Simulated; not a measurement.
**Run report: C₂H₅InOS, single-point calculation**

- system: C₂H₅InOS, multiplicity 3, SMILES OC=[C](S)[InH2]
- method: UKS B3LYP-D3-d4/def2-TZVPP

The geometry was changed on purpose from one at this level: PBE0-D4/def2-TZVP.

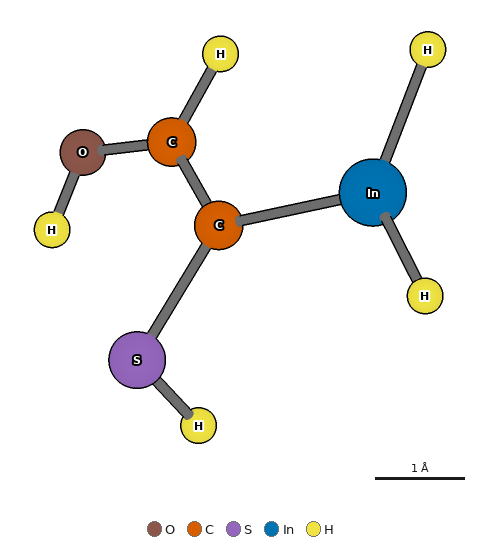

The structure as given in the input (ball-and-stick view, seen at a tilt). Sticks mark near contacts.

Input file:
```yaml
crystal:
  periodic: [false, false, false]
  atoms:
    - {symbol: O, position_ang: [-0.125019, -1.168734, 2.031452]}
    - {symbol: C, position_ang: [-0.241456, -0.182379, 1.227201]}
    - {symbol: C, position_ang: [0.193277, -0.104370, -0.041514]}
    - {symbol: S, position_ang: [1.212853, -1.462478, -0.587141]}
    - {symbol: In, position_ang: [-0.168957, 1.620000, -1.262964]}
    - {symbol: H, position_ang: [0.371212, -1.845053, 1.592526]}
    - {symbol: H, position_ang: [-0.864178, 0.694031, 1.610326]}
    - {symbol: H, position_ang: [0.369819, -2.115757, -1.277964]}
    - {symbol: H, position_ang: [-1.057504, 2.872210, -0.444203]}
    - {symbol: H, position_ang: [0.463971, 1.725752, -2.816137]}
basis:
  gaussian: {orbitals: def2-TZVPP}
magnetization: {spin_polarized: true, initial_magnetization: 2}
hamiltonian: {xc: {name: B3LYP-D3}, dispersion: d4}
output: {forces: true}
```

Hardware: 4 threads of Intel Xeon @ 2.50GHz, 15 GiB of memory available, shared host.

Launched with:
```bash
dft run in.yaml --threads 4 --pin off --events-out ev --progress --plain --max-ram 10444MiB
```

Output:
```
Error: YAML parse error: error: line 17 column 19: hamiltonian.xc: no functional is named "B3LYP-D3"; the names, which are not case-sensitive, are SVWN5, SPW92, PBE, PBE0, PBEsol, revPBE, revPBE0, RPBE, rPW86-PBE, HSE06, wPBEh, LC-wPBE, HISS, HF, BLYP, B3LYP, B3LYP5, BHLYP, CAM-B3LYP, r2SCAN, r2SCANh, r2SCAN0, r2SCAN50, B97, wB97, wB97X, wB97X-V, B97M-V, wB97M-V, B2PLYP, B2GP-PLYP, PBE0-DH, PBE-QIDH
  --> <input>:17:19
   |
15 |   gaussian: {orbitals: def2-TZVPP}
16 | magnetization: {spin_polarized: true, initial_magnetization: 2}
17 | hamiltonian: {xc: {name: B3LYP-D3}, dispersion: d4}
   |                   ^ hamiltonian.xc: no functional is named "B3LYP-D3"; the names, which are not case-sensitive, are SVWN5, SPW92, PBE, PBE0, PBEsol, revPBE, revPBE0, RPBE, rPW86-PBE, HSE06, wPBEh, LC-wPBE, HISS, HF, BLYP, B3LYP, B3LYP5, BHLYP, CAM-B3LYP, r2SCAN, r2SCANh, r2SCAN0, r2SCAN50, B97, wB97, wB97X, wB97X-V, B97M-V, wB97M-V, B2PLYP, B2GP-PLYP, PBE0-DH, PBE-QIDH
18 | output: {forces: true}
   |
```

Outcome:

| quantity | value |
| --- | --- |
| outcome | refused by the program |

Diagnosis:

The input was spoiled on purpose: method. The program refused the input: “YAML parse error: error: line 17 column 19: hamiltonian.xc: no functional is named "B3LYP-D3" …”

Cost: the run behind this (10 atoms in its input) lasted 0.05 s of wall time on 4 threads of Intel Xeon Platinum 8259CL. The machine was shared, and the program was a development build.
